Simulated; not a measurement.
# BN+ (doublet): inputs that go wrong at distance B1–N2 = 1.172 Å

2 inputs are run for BN+ (doublet) as typed; the log has to tell whether the result can be used and what must change.

Program: an electronic-structure code, Gaussian basis. Level of theory: the settings change from run to run. These are calculated values, not measurements.

24 further runs of the same task are left out: 20 that didn't finish, 4 set aside as unsound or not needed.

## Step 1: The system

The geometry derives from a PBE0/def2-TZVP stationary point (not a proven minimum). One bond is set to the value named and the two fragments are kept rigid.

2 atoms, charge 1, spin multiplicity 2.

Atoms are counted from 1 here; the program's logs count them from 0.

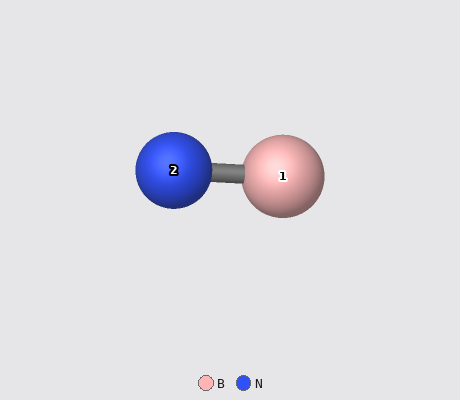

The geometry (boron pink, nitrogen blue); atoms are numbered from 1 in the order of the file.

## Step 2: Input 1

The input, in.yaml:

```yaml
crystal:
  periodic: [false, false, false]
  atoms:
    - {symbol: B, position_ang: [0.000000, 0.000000, 0.000000]}
    - {symbol: N, position_ang: [0.000000, 0.000000, 1.172000]}
basis:
  gaussian: {orbitals: cc-pVDZ}
total_charge: 1
magnetization: {spin_polarized: false, initial_magnetization: 1}
correlation: {method: ccsdtqp, electrons: outside_noble_gas}
scf: {lower_state_search: off}
```

Run with:

```bash
$ dft run in.yaml --threads 1 --pin off --events-out ev --progress --plain --max-ram 2393MiB
```

Standard output:

```text
Error: YAML parse error: error: line 10 column 23: unknown variant `ccsdtqp`, expected one of mp2, rpa, ccsd, ccsd_t, bccd, bccd_t, ccsdt, ccsdt_q, ccsdt_q_b, ccsdtq, fci, sc_nevpt2, fic_nevpt4_sd, fic_mrcisd_q, fic_mrcisd_q_relaxed
  --> <input>:10:23
   |
 8 | total_charge: 1
 9 | magnetization: {spin_polarized: false, initial_magnetization: 1}
10 | correlation: {method: ccsdtqp, electrons: outside_noble_gas}
   |                       ^ unknown variant `ccsdtqp`, expected one of mp2, rpa, ccsd, ccsd_t, bccd, bccd_t, ccsdt, ccsdt_q, ccsdt_q_b, ccsdtq, fci, sc_nevpt2, fic_nevpt4_sd, fic_mrcisd_q, fic_mrcisd_q_relaxed
11 | scf: {lower_state_search: off}
   |
```

It took 0.03 s on 1 thread of Arm Neoverse V1, shared host.

**Diagnosis.** The run was refused. The method's name isn't one that the program knows. Cure: name one from the list in the message.

## Step 3: Input 2

The input, in.yaml:

```yaml
crystal:
  periodic: [false, false, false]
  atoms:
    - {symbol: B, position_ang: [0.000000, 0.000000, 0.000000]}
    - {symbol: N, position_ang: [0.000000, 0.000000, 1.172000]}
basis:
  gaussian: {orbitals: cc-pVDZ}
total_charge: 1
magnetization: {spin_polarized: false, initial_magnetization: 1}
hamiltonian: {xc: r2scan}
correlation: {method: sc_nevpt2, electrons: all, active_space: {window: {electrons: 3, orbitals: 3}}}
```

Same command.

Standard output:

```text
Error: invalid value for `correlation.active_space`: it starts from restricted Hartree–Fock orbitals; set hamiltonian.xc: hf without magnetization.spin_polarized
```

Run time: 0.03 s. Hardware: 1 thread of Arm Neoverse V1, shared host.

**Diagnosis.** The run was refused. An active space is asked on a functional's orbitals. Fix: start from Hartree-Fock.

## Step 4: Summary

| input | level | ended | cause | time |
| --- | --- | --- | --- | --- |
| 1 | 'ccsdtqp'/cc-pVDZ | refused | the method's name isn't one that the program knows | 0.03 s |
| 2 | NEVPT2(3,3)/cc-pVDZ | refused | an active space is asked on a functional's orbitals | 0.03 s |

2 refused.
